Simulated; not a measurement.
Geometry relaxation, with input and output: SnO (part 1 of 2)

- system: SnO (slab, 8 atoms in the cell)
- method: DFT PBE+D3(BJ), scalar-relativistic, plane waves, PAW, PAW set soft_1

The run did not end well. The input holds or restrains some coordinates. Forces given for the steps count only the free coordinates.

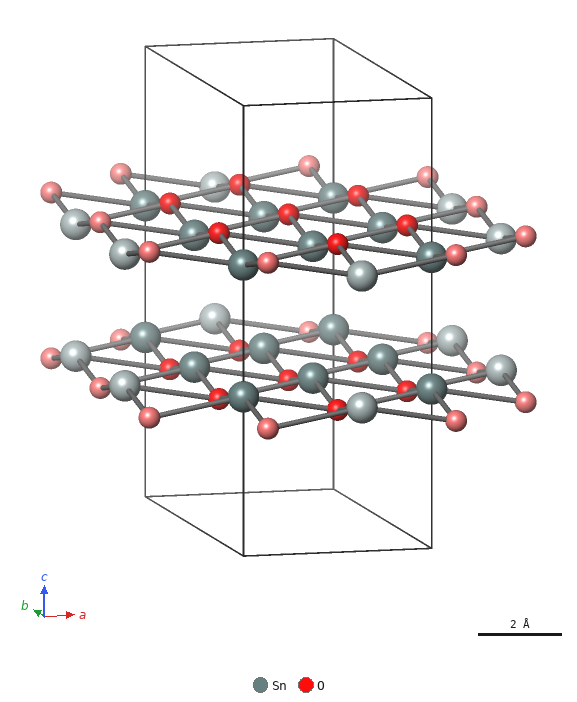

*The structure as given in the input (ball-and-stick view of the 1 × 2 repeat of the cell, with the vacuum cut short, seen slightly off an axis; neighbours outside the cell are drawn fainter). An atom can appear more than once, as a periodic image.*

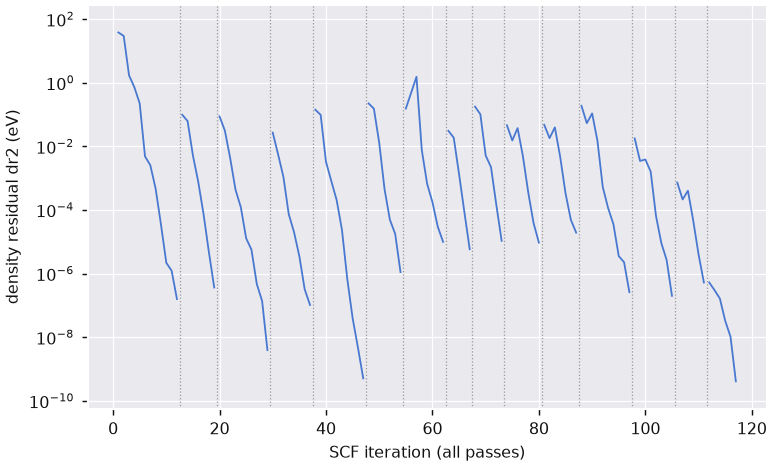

*Convergence of the self-consistent field: density residual dr2 against the SCF iteration. The dotted lines part the SCF passes of the relaxation: geometry steps, rejected trials and re-solves on a re-selected basis.*

The 15 passes take 5 to 12 iterations each, 117 in all.

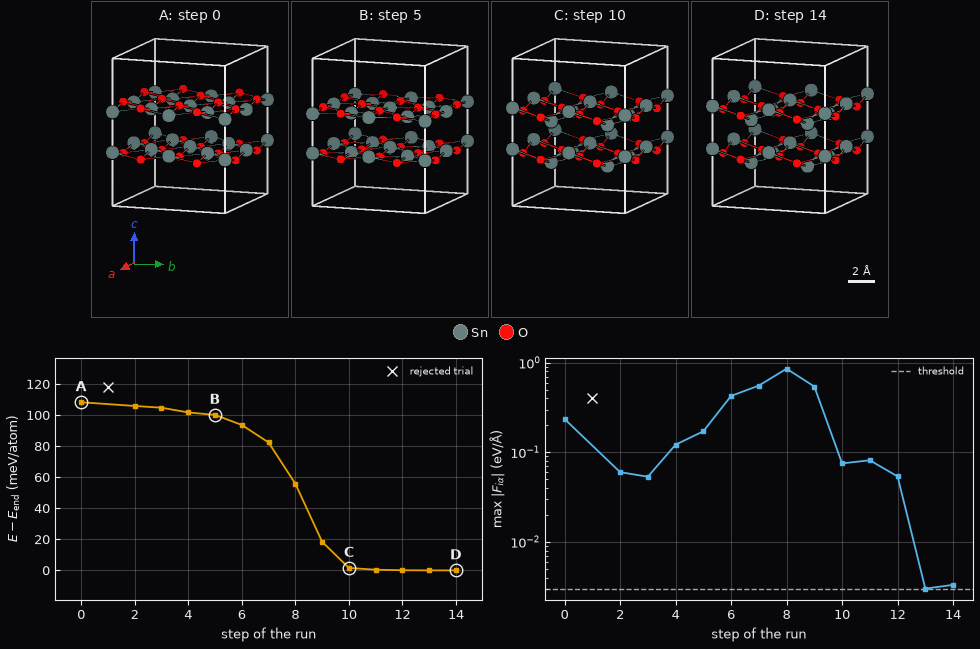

*Frames of the restrained relaxation (ball-and-stick view of the 2 × 2 repeat of the cell, with the vacuum cut short, seen slightly off an axis) above the curves, on which the letters mark them (the first geometry is step 0 here and step 1 in the log).*

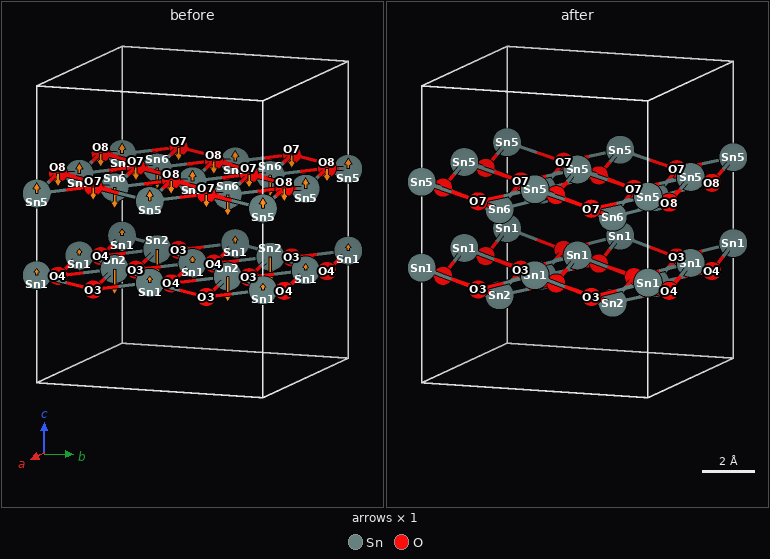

*Before (left) and after (right) the restrained relaxation, at one scale (ball-and-stick view of the 2 × 2 repeat of the cell, with the vacuum cut short, seen slightly off an axis). The orange arrows give the displacements, at true length.*

The run was cut off at its time limit before the relaxation converged, so the last structure is only a point on the way. The largest move is that of Sn2, 1.04 Å. By element the largest moves are Sn 1.04 Å, O 0.58 Å. The lattice vectors keep their values. Among the contacts that change: Sn1–O3 2.398 → 2.467 Å, Sn2–O3 2.398 → 2.443 Å. Among the angles that change: O7–Sn6–O7 159.9° → 146.4°, Sn6–O8–Sn6 159.9° → 146.4°, Sn5–O8–Sn5 159.9° → 150.4°. The energy falls by 108 meV per atom in 14 geometry steps. Largest force component: 0.24 eV/Å at the start, 0.0033 eV/Å at the end. The line search rejected the trial step at point 1 (counted from 0) and went back. (Atoms are counted from 1 in the order of the input.)

The input and output of the run follow.

Input:
```yaml
crystal:
  lattice:
    - [4.7229739065, 0.0, 0.0]
    - [0.0, 4.7229739065, 0.0]
    - [0.0, 0.0, 18.9549595377]
  atoms:
    - { symbol: Sn, position: [0.0, 0.0, 0.2595404125] }
    - { symbol: Sn, position: [0.5, 0.5, 0.2595186796] }
    - { symbol: O, position: [0.0, 0.5, 0.237412686] }
    - { symbol: O, position: [0.5, 0.0, 0.2374165755] }
    - { symbol: Sn, position: [1.0, 1.0, 0.430528666] }
    - { symbol: Sn, position: [0.5, 0.5, 0.4305069108] }
    - { symbol: O, position: [1.0, 0.5, 0.4526325259] }
    - { symbol: O, position: [0.5, 1.0, 0.4526339805] }
basis:
  ecutwfc: 420
kpoints:
  mp_grid: { grid: [7, 7, 1] }
hamiltonian:
  xc: pbe
  pseudopotentials: { kind: paw, paw: { folder: soft_1 } }
  dispersion: d3bj
scf:
  occupations: { method: gaussian, width: 0.05 }
output:
  forces: true
  eigenvalues: true
relax:
  adjacent_minimum: "off"
  f_tol: 0.003
  max_steps: 20
  constraints: [{ site: 3 }, { sites: [0, 1, 2, 4, 5, 6, 7], fix: xy }]
efield:
  axis: 3
  dipole_correction: true
  ramp_width: 0.04
```

Command:
```bash
dft run input.yaml --threads 1 --pin off --max-ram 3072MiB --backend cpu --events-out ev --progress --plain --runs-dir out
```

What the program printed:
```
Warning: the atoms were moved onto the symmetric positions of the space group found under crystal.symmetry.tolerance 1.0e-5 (fractional; no operation is sought that the atoms, as they stand in a round, miss by more than twice it, and no atom is moved by as much as it), and the run uses the moved positions. Before a round's move an operation carried an atom to 7.37e-5 Å from where it should land, the largest such distance. Atom 2 (counting from 0) moved farthest, by 3.69e-5 Å; the longest move in fractions of the cell, of whichever atom, is 0.19 of the tolerance, in 1 round. To run the atoms as typed, lower crystal.symmetry.tolerance until the operations that they miss are no longer found, or set crystal.symmetry.detect: false (a key that needs symmetry detection or time reversal refuses this as the deck is read). The positions used, in the order of the run's atom list: position: [0.0, 0.0, 0.2595404125]; position: [0.5, 0.5, 0.2595186796]; position: [0.0, 0.5, 0.23741463075]; position: [0.5, 0.0, 0.23741463075000005]; position: [1.0, 1.0, 0.430528666]; position: [0.5, 0.5, 0.4305069108]; position: [1.0, 0.5, 0.4526332532]; position: [0.5, 1.0, 0.4526332532];
Warning: at least one further symmetry operation maps every atom of the structure, as the run holds it, onto an atom to within 2.18e-5 (fractional), and is not used: no operation is sought that the atoms, as the run holds them, miss by more than 2.00e-5, twice crystal.symmetry.tolerance (1.0e-5). The run uses 8 unitary operations. The run imposes no operation that its atoms and lattice do not hold. Figures that only the operations left out would make equal are not made equal, and some can differ by far more than the structure misses those operations by: interpolated phonon frequencies and what the tetrahedron methods give by atom among them (crystal.symmetry.tolerance lists what is known). If the more symmetric structure is meant (of a frozen-density pass: in the run whose state it reads), write the positions to more decimals or symmetrise them. If the atoms are displaced on purpose, the operation is rightly left out
Warning: crystal.symmetry: narrowed to the stabiliser of the relax constraints — unitary ops 8 → 4; lowered at sites 2, 3 (the operations that carried what is held of a site onto what its image site leaves free; the constrained walk keeps no symmetry that its constraints do not admit)
Engine: dft, aarch64-unknown-linux-gnu
Pseudopotentials: kind: paw
Pseudopotential: Sn, paw, valence charge 14, recommended cutoff 420 eV (normal), [file]
Pseudopotential: O, paw, valence charge 6, recommended cutoff 420 eV (normal), [file]
Functional definition: PBE
  parameter kappa = 0.804
  parameter beta = 0.06672455060314922
  exchange = pbe_x(kappa = kappa, mu = beta*pi^2/3)
  correlation = pbe_c(beta = beta)
Crystal: 8 atoms, lattice volume = 422.818 Å³
Basis set: ecut = 420 eV, 8295 PW (Γ), exchange–correlation on 64×64×256 points (8 copies of the dense FFT grid, shifted against one another)
Bands: 48, of which v1, the nominal top of the filled ones, is band 40 counted from 1 (39 counted from 0)
Symmetry: 4 space group operations
k-points: 16 of 49
Non-local potential: Sn, projectors of the file, l = 0: 2, l = 1: 2, l = 2: 2, l = 3: 1
Non-local potential: O, projectors of the file, l = 0: 2, l = 1: 2, l = 2: 1
PAW form: soft (Blöchl's): semilocal exchange-correlation on the pseudo side does not see the compensation charge
PAW one-centre angular grid: Sn, 590 points (default); XC on 64 Gauss nodes
PAW one-centre angular grid: O, 110 points (default); XC on 64 Gauss nodes
Initial density: superposition of atomic densities (neutral atoms: chi_scale 0, normalization atom)
Initial wavefunctions: pseudopotential atomic-orbital guess
Functional: x = pbe(κ = 0.804, μ = 0.2195149727645171), c = pbe(β = 0.06672455060314922)
SCF iter   1: F=—  HF=-26372.760186 eV  |F-HF|=—  |Δ(HF+E_count)|=         —  Δρ=8.42e-2  dr2=3.84e1  ethr=3.10e-3  p=0.000 e·Å  D=8.09e-7 V/Å  ΔV_dip=-0.00 eV  dr2_dipole=9.32e-9  V_vac-E_F(+/−)=5.98/5.98 eV  ⟨swp⟩=7.2  Hψ=2917  notcnv=0  defer=1
efield: sawtooth ramp at fractional position 0.8250 (placed from the atoms, in the widest stretch of the axis that holds none; the zero of the levels goes with the place), width 0.0400; the density the first Hamiltonian is built on has a dipole p = 0.000 e·Å; the dipole correction subtracts the counter field D = 8.09e-7 V/Å, which shifts the + side's vacuum level by -0.00 eV against the − side's; the planar-averaged density in the ramp window peaks in size at 1.2e-6 e/Å³
preconditioner: auto → Resta (q_TF=auto, 2.067 Å⁻¹)  ε∞=1.9  [insulator: Δε(μ)=0.497 eV  Ē_g=17.134 eV  σ=0.050 eV  W_gap=1.00  n_scr=68 (ndim 8)  ℏωp=16.2 eV  f_vac=0.595  D(μ)=0.00/eV (n_scr^D=0)  ε∞_Penn≈1.9  vacuum switching on, ρ_ref=2.1e-2 e/Å³]
SCF iter   2: F=—  HF=-26368.343358 eV  |F-HF|=—  |Δ(HF+E_count)|=    4.42e0  Δρ=9.05e-2  dr2=2.98e1  ethr=3.10e-3  p=-0.000 e·Å  D=-5.86e-5 V/Å  ΔV_dip=0.00 eV  dr2_dipole=1.97e-6  V_vac-E_F(+/−)=4.13/4.13 eV  ⟨swp⟩=5.0  Hψ=2130  notcnv=0  defer=27
preconditioner: auto → LDOS  [metal: Δε(μ)=0.017 eV  Ē_g=16.888 eV  σ=0.050 eV  W_gap=0.19  n_scr=68 (ndim 8)  ℏωp=16.2 eV  f_vac=0.606  D(μ)=10.33/eV (n_scr^D=68)  β→1.0]
SCF iter   3: F=—  HF=-26363.984797 eV  |F-HF|=—  |Δ(HF+E_count)|=    4.36e0  Δρ=1.47e-2  dr2=1.72e0  ethr=3.10e-3  p=-0.000 e·Å  D=-6.60e-5 V/Å  ΔV_dip=0.00 eV  dr2_dipole=3.94e-5  V_vac-E_F(+/−)=4.70/4.70 eV  ⟨swp⟩=3.9  Hψ=1614  notcnv=0  defer=35
SCF iter   4: F=—  HF=-26363.783977 eV  |F-HF|=—  |Δ(HF+E_count)|=   2.01e-1  Δρ=9.92e-3  dr2=7.27e-1  ethr=2.15e-3  p=0.000 e·Å  D=1.31e-4 V/Å  ΔV_dip=-0.00 eV  dr2_dipole=7.40e-5  V_vac-E_F(+/−)=4.01/4.01 eV  ⟨swp⟩=3.0  Hψ=1273  notcnv=0  defer=34
SCF iter   5: F=—  HF=-26363.691934 eV  |F-HF|=—  |Δ(HF+E_count)|=   9.20e-2  Δρ=5.84e-3  dr2=2.25e-1  ethr=9.09e-4  p=-0.000 e·Å  D=-9.42e-5 V/Å  ΔV_dip=0.00 eV  dr2_dipole=8.87e-6  V_vac-E_F(+/−)=4.06/4.05 eV  ⟨swp⟩=2.1  Hψ=841  notcnv=0  defer=34
SCF iter   6: F=—  HF=-26363.652682 eV  |F-HF|=—  |Δ(HF+E_count)|=   3.93e-2  Δρ=8.49e-4  dr2=4.86e-3  ethr=2.81e-4  p=-0.000 e·Å  D=-6.43e-5 V/Å  ΔV_dip=0.00 eV  dr2_dipole=4.07e-7  V_vac-E_F(+/−)=4.13/4.13 eV  ⟨swp⟩=2.8  Hψ=1046  notcnv=0  defer=34
SCF iter   7: F=—  HF=-26363.652867 eV  |F-HF|=—  |Δ(HF+E_count)|=   1.85e-4  Δρ=5.87e-4  dr2=2.56e-3  ethr=6.08e-6  p=-0.000 e·Å  D=-8.11e-5 V/Å  ΔV_dip=0.00 eV  dr2_dipole=1.66e-5  V_vac-E_F(+/−)=4.11/4.11 eV  ⟨swp⟩=2.4  Hψ=1050  notcnv=0  defer=32
SCF iter   8: F=—  HF=-26363.652475 eV  |F-HF|=—  |Δ(HF+E_count)|=   3.93e-4  Δρ=2.61e-4  dr2=4.65e-4  ethr=3.21e-6  p=-0.000 e·Å  D=-6.41e-5 V/Å  ΔV_dip=0.00 eV  dr2_dipole=9.99e-7  V_vac-E_F(+/−)=4.11/4.11 eV  ⟨swp⟩=1.8  Hψ=828  notcnv=0  defer=32
SCF iter   9: F=—  HF=-26363.652409 eV  |F-HF|=—  |Δ(HF+E_count)|=   6.60e-5  Δρ=6.92e-5  dr2=3.49e-5  ethr=5.82e-7  p=-0.000 e·Å  D=-5.27e-5 V/Å  ΔV_dip=0.00 eV  dr2_dipole=4.37e-6  V_vac-E_F(+/−)=4.12/4.11 eV  ⟨swp⟩=2.1  Hψ=996  notcnv=0  defer=32
SCF iter  10: F=—  HF=-26363.652326 eV  |F-HF|=—  |Δ(HF+E_count)|=   8.34e-5  Δρ=1.38e-5  dr2=2.20e-6  ethr=4.36e-8  p=-0.000 e·Å  D=-4.43e-5 V/Å  ΔV_dip=0.00 eV  dr2_dipole=5.81e-7  V_vac-E_F(+/−)=4.11/4.11 eV  ⟨swp⟩=2.0  Hψ=963  notcnv=0  defer=32
SCF iter  11: F=—  HF=-26363.652326 eV  |F-HF|=—  |Δ(HF+E_count)|=   3.12e-7  Δρ=8.39e-6  dr2=1.24e-6  ethr=2.75e-9  p=-0.000 e·Å  D=-3.09e-5 V/Å  ΔV_dip=0.00 eV  dr2_dipole=3.92e-7  V_vac-E_F(+/−)=4.11/4.11 eV  ⟨swp⟩=2.0  Hψ=956  notcnv=0  defer=32
SCF iter  12: F=-26363.652326 eV  HF=-26363.652326 eV  |F-HF|=1.21e-8  |Δ(HF+E_count)|=   2.31e-8  Δρ=2.98e-6  dr2=1.59e-7  ethr=2.81e-10  p=-0.000 e·Å  D=-1.65e-5 V/Å  ΔV_dip=0.00 eV  dr2_dipole=5.53e-8  V_vac-E_F(+/−)=4.11/4.11 eV  ⟨swp⟩=12.9  Hψ=3536  notcnv=0
SCF 1 converged in 12 iterations: F = -26363.652326 eV  dr2 = 1.59e-7
  greatest PAW one-centre occupation: 0.994 electrons in one spin orbital (limit 2), on the Sn atom at site 1 (counted from 0), in its partial waves of l = 2
relax step   1: F+E_penalty+E_count = -26363.65232588 eV  Δ(F+E_penalty+E_count) = +0.000e0 eV  max|allowed force component| = 2.351e-1 eV/Å  Δτ_max = 0.0000 Å  (12 SCF iters, dr2 threshold 2.25e-7 eV, accepted)
Initial density: handed on by an earlier stage of this run
Initial wavefunctions: those handed on with the density
iter 1 solved again at ethr=1.22e-4 eV; its pass at ethr=3.10e-3 eV (dr2=9.73e-2 eV) is discarded
SCF iter   1: F=—  HF=-26363.587699 eV  |F-HF|=—  |Δ(HF+E_count)|=         —  Δρ=5.59e-3  dr2=9.88e-2  ethr=1.22e-4  p=-0.000 e·Å  D=-1.78e-5 V/Å  ΔV_dip=0.00 eV  dr2_dipole=1.77e-3  V_vac-E_F(+/−)=4.00/4.00 eV  ⟨swp⟩=1.8  Hψ=3153  notcnv=0  defer=25
efield: sawtooth ramp at fractional position 0.8250 (handed on by an earlier solve), width 0.0400; the density the first Hamiltonian is built on has a dipole p = -0.000 e·Å; the dipole correction subtracts the counter field D = -1.78e-5 V/Å, which shifts the + side's vacuum level by +0.00 eV against the − side's; the planar-averaged density in the ramp window peaks in size at 2.0e-6 e/Å³
preconditioner: auto → LDOS  [insulator: Δε(μ)=0.112 eV  Ē_g=16.804 eV  σ=0.050 eV  W_gap=0.88  n_scr=68 (ndim 8)  ℏωp=16.2 eV  f_vac=0.594  D(μ)=1.76/eV (n_scr^D=4)  ε∞_Penn≈1.9  β→1.0]
SCF iter   2: F=—  HF=-26363.585688 eV  |F-HF|=—  |Δ(HF+E_count)|=   2.01e-3  Δρ=3.11e-3  dr2=6.27e-2  ethr=1.22e-4  p=-0.011 e·Å  D=-4.87e-3 V/Å  ΔV_dip=0.09 eV  dr2_dipole=2.48e-3  V_vac-E_F(+/−)=3.76/3.66 eV  ⟨swp⟩=3.4  Hψ=1568  notcnv=0  defer=25
SCF iter   3: F=—  HF=-26363.573636 eV  |F-HF|=—  |Δ(HF+E_count)|=   1.21e-2  Δρ=9.37e-4  dr2=5.20e-3  ethr=7.84e-5  p=-0.001 e·Å  D=-4.75e-4 V/Å  ΔV_dip=0.01 eV  dr2_dipole=5.81e-4  V_vac-E_F(+/−)=3.71/3.71 eV  ⟨swp⟩=3.0  Hψ=1520  notcnv=0  defer=25
SCF iter   4: F=—  HF=-26363.573921 eV  |F-HF|=—  |Δ(HF+E_count)|=   2.85e-4  Δρ=3.18e-4  dr2=7.73e-4  ethr=6.50e-6  p=-0.002 e·Å  D=-9.84e-4 V/Å  ΔV_dip=0.02 eV  dr2_dipole=1.43e-4  V_vac-E_F(+/−)=3.69/3.67 eV  ⟨swp⟩=2.0  Hψ=1420  notcnv=0  defer=26
SCF iter   5: F=—  HF=-26363.573952 eV  |F-HF|=—  |Δ(HF+E_count)|=   3.14e-5  Δρ=9.78e-5  dr2=7.43e-5  ethr=9.67e-7  p=-0.002 e·Å  D=-6.70e-4 V/Å  ΔV_dip=0.01 eV  dr2_dipole=2.83e-6  V_vac-E_F(+/−)=3.67/3.66 eV  ⟨swp⟩=2.9  Hψ=1403  notcnv=0  defer=28
SCF iter   6: F=—  HF=-26363.573974 eV  |F-HF|=—  |Δ(HF+E_count)|=   2.21e-5  Δρ=3.14e-5  dr2=4.78e-6  ethr=9.29e-8  p=-0.001 e·Å  D=-6.12e-4 V/Å  ΔV_dip=0.01 eV  dr2_dipole=4.08e-7  V_vac-E_F(+/−)=3.67/3.65 eV  ⟨swp⟩=2.1  Hψ=1034  notcnv=0  defer=28
SCF iter   7: F=-26363.573977 eV  HF=-26363.573976 eV  |F-HF|=4.14e-7  |Δ(HF+E_count)|=   1.87e-6  Δρ=7.18e-6  dr2=3.69e-7  ethr=4.32e-9  p=-0.001 e·Å  D=-5.67e-4 V/Å  ΔV_dip=0.01 eV  dr2_dipole=3.38e-9  V_vac-E_F(+/−)=3.66/3.65 eV  ⟨swp⟩=12.4  Hψ=3520  notcnv=0
SCF 2 converged in 7 iterations: F = -26363.573977 eV  dr2 = 3.69e-7
relax step   2: F+E_penalty+E_count = -26363.57397651 eV  Δ(F+E_penalty+E_count) = +7.835e-2 eV  max|allowed force component| = 3.989e-1 eV/Å  Δτ_max = 0.1927 Å  (7 SCF iters, dr2 threshold 3.45e-6 eV, rejected (line search))
[... from here on the SCF iterations and repeated set-up lines of each step are left out, up to the last step ...]
SCF 3 converged in 10 iterations: F = -26363.671444 eV  dr2 = 3.95e-9
relax step   3: F+E_penalty+E_count = -26363.67144433 eV  Δ(F+E_penalty+E_count) = -1.912e-2 eV  max|allowed force component| = 6.009e-2 eV/Å  Δτ_max = 0.0494 Å  (10 SCF iters, dr2 threshold 1.00e-7 eV, accepted)
SCF 4 converged in 8 iterations: F = -26363.680388 eV  dr2 = 1.04e-7
relax step   4: F+E_penalty+E_count = -26363.68038800 eV  Δ(F+E_penalty+E_count) = -8.944e-3 eV  max|allowed force component| = 5.337e-2 eV/Å  Δτ_max = 0.0660 Å  (8 SCF iters, dr2 threshold 2.26e-7 eV, accepted)
SCF 5 converged in 10 iterations: F = -26363.704810 eV  dr2 = 5.11e-10
relax step   5: F+E_penalty+E_count = -26363.70480958 eV  Δ(F+E_penalty+E_count) = -2.442e-2 eV  max|allowed force component| = 1.217e-1 eV/Å  Δτ_max = 0.1500 Å  (10 SCF iters, dr2 threshold 1.86e-7 eV, accepted)
SCF 6 converged in 7 iterations: F = -26363.717585 eV  dr2 = 1.12e-6
relax step   6: F+E_penalty+E_count = -26363.71758499 eV  Δ(F+E_penalty+E_count) = -1.278e-2 eV  max|allowed force component| = 1.716e-1 eV/Å  Δτ_max = 0.1950 Å  (7 SCF iters, dr2 threshold 1.17e-5 eV, accepted)
SCF 7 converged in 8 iterations: F = -26363.769284 eV  dr2 = 9.99e-6
relax step   7: F+E_penalty+E_count = -26363.76928380 eV  Δ(F+E_penalty+E_count) = -5.170e-2 eV  max|allowed force component| = 4.260e-1 eV/Å  Δτ_max = 0.2000 Å  (8 SCF iters, dr2 threshold 2.95e-5 eV, accepted)
SCF 8 converged in 5 iterations: F = -26363.859582 eV  dr2 = 5.88e-6
relax step   8: F+E_penalty+E_count = -26363.85958156 eV  Δ(F+E_penalty+E_count) = -9.030e-2 eV  max|allowed force component| = 5.553e-1 eV/Å  Δτ_max = 0.0921 Å  (5 SCF iters, dr2 threshold 1.00e-4 eV, accepted)
SCF 9 converged in 6 iterations: F = -26364.072376 eV  dr2 = 1.08e-5
relax step   9: F+E_penalty+E_count = -26364.07237627 eV  Δ(F+E_penalty+E_count) = -2.128e-1 eV  max|allowed force component| = 8.572e-1 eV/Å  Δτ_max = 0.1908 Å  (6 SCF iters, dr2 threshold 1.00e-4 eV, accepted)
SCF 10 converged in 7 iterations: F = -26364.371414 eV  dr2 = 9.48e-6
```

Timing: the PBE+D3(BJ) relaxation behind this (8 atoms in its input) was stopped at its time limit after 6.9 min of wall time on one thread of Arm Neoverse V2, with a peak memory of 0.6 GiB. The host was shared with other jobs. The program was a development build.
